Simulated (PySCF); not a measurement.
# CH3O (SMILES C[O]): FCI/STO-3G

What is the vertical ionisation energy of CH3O at FCI/STO-3G? Input form: a Python script.

Program for the calculation: PySCF 2.14.0.

12 further runs of the same task are left out: 5 that didn't finish, 7 set aside as unsound or not needed.

**1. The structure to begin with**

The species is CH3O (5 atoms), meant as a doublet with charge 0. As SMILES, `C[O]`. The shape is that of a PBE0-D4/def2-TZVP optimisation.

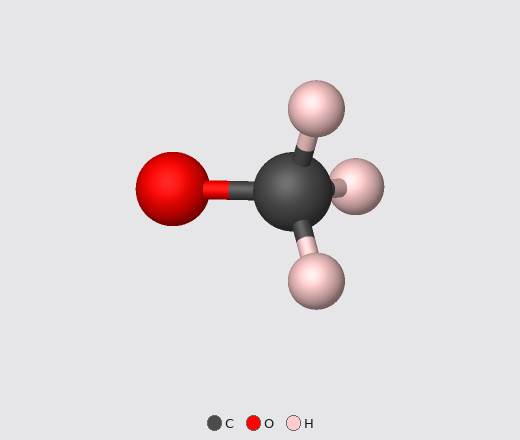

Viewed from a chosen angle; carbon dark grey, oxygen red, hydrogen pink.

**2. A single-point energy at FCI/STO-3G**

input.xyz reads:

```xyz
5
CH3O
C     -0.000300     0.051900     0.013800
O      0.981100    -0.843300    -0.254000
H     -0.948700    -0.508200    -0.108100
H     -0.041600     0.884500    -0.703800
H      0.009500     0.415200     1.052100
```

job.py reads:

```python
# C[O]
from pyscf import gto, scf, mcscf

mol = gto.Mole()
mol.atom = 'input.xyz'
mol.charge = 0
mol.verbose = 3
mol.basis = 'sto-3g'
mol.max_memory = 1860
mol.spin = 1
mol.build()

myscf = scf.ROHF(mol)
myscf.conv_tol = 1e-10
myscf.kernel()
if not myscf.converged:
    myscf = myscf.newton().run(myscf.mo_coeff, myscf.mo_occ)

cas = mcscf.CASCI(myscf, myscf.mo_coeff.shape[-1] - 2, (mol.nelec[0] - 2, mol.nelec[1] - 2))  # full CI above the frozen core
cas.fix_spin_(ss=0.75)
cas.kernel()
e_tot = cas.e_tot
print(f'total energy: {e_tot:.8f} hartree')
```

Command:

```
$ OMP_NUM_THREADS=1 python job.py
```

Log:

```text
converged SCF energy = -112.95172927138
CASCI E = -113.045653928083  E(CI) = -43.3321766448771  S^2 = 0.7500000
total energy: -113.04565393 hartree
```

Run time: 2.2 s. Hardware: 1 thread of Arm Neoverse V2, shared host; peak memory 0.14 GiB.

**3. The singlet cation, same level**

job.py reads:

```python
from pyscf import gto, scf, mcscf
from pyscf import fci

molecule = gto.M(
    atom=[
    ('C', (-0.000300, 0.051900, 0.013800)),
    ('O', (0.981100, -0.843300, -0.254000)),
    ('H', (-0.948700, -0.508200, -0.108100)),
    ('H', (-0.041600, 0.884500, -0.703800)),
    ('H', (0.009500, 0.415200, 1.052100)),
],
    verbose=3,
    basis='sto-3g',
    charge=1,
    max_memory=1860,
)

calc0 = scf.RHF(molecule)
calc0.conv_tol = 1e-10
calc0.kernel()
if not calc0.converged:
    calc0 = calc0.newton().run(calc0.mo_coeff, calc0.mo_occ)

cas = mcscf.CASCI(calc0, calc0.mo_coeff.shape[-1] - 2, (molecule.nelec[0] - 2, molecule.nelec[1] - 2))  # full CI above the frozen core
cas.fcisolver = fci.direct_spin0.FCI(molecule)  # even spin states alone
cas.kernel()
print('<S^2> = %.4f' % cas.fcisolver.spin_square(cas.ci, cas.ncas, cas.nelecas)[0])
e_tot = cas.e_tot
print('Final energy', e_tot)
```

Command:

```
$ OMP_NUM_THREADS=1 python job.py
```

Log:

```text
converged SCF energy = -112.559445450764
CASCI E = -112.698119647971  E(CI) = -42.9839469778853  S^2 = 0.0000000
<S^2> = 0.0000
Final energy -112.69811964797128
```

Run time: 3.6 s. Hardware: 1 thread of Arm Neoverse V2, shared host; peak memory 0.16 GiB.

**4. Results**

At FCI/STO-3G, 2 core orbitals frozen:

```
                                                   quantity          value
                                 doublet CH3O: total energy  -113.04565 Eh
         doublet CH3O: dipole moment (Hartree–Fock density)         1.27 D
  doublet CH3O: correlation energy (2 core orbitals frozen)      -93.9 mEh
                               singlet cation: total energy  -112.69812 Eh
        singlet cation: HOMO energy (Hartree–Fock orbitals)      -22.07 eV
        singlet cation: LUMO energy (Hartree–Fock orbitals)       -8.59 eV
      singlet cation: HOMO–LUMO gap (Hartree–Fock orbitals)       13.48 eV
singlet cation: correlation energy (2 core orbitals frozen)     -138.7 mEh
         vertical ionisation energy (to the singlet cation)       9.457 eV
```

Removing an electron at fixed nuclei costs 9.46 eV (912 kJ/mol). Only the singlet of the ionised species was computed; a triplet could lie lower. In a minimal basis such a difference can be off by several eV, whatever the method. Mulliken charges (singlet cation) of the mean-field density run from -0.11 on C1 to +0.38 on O2; they depend strongly on the basis.
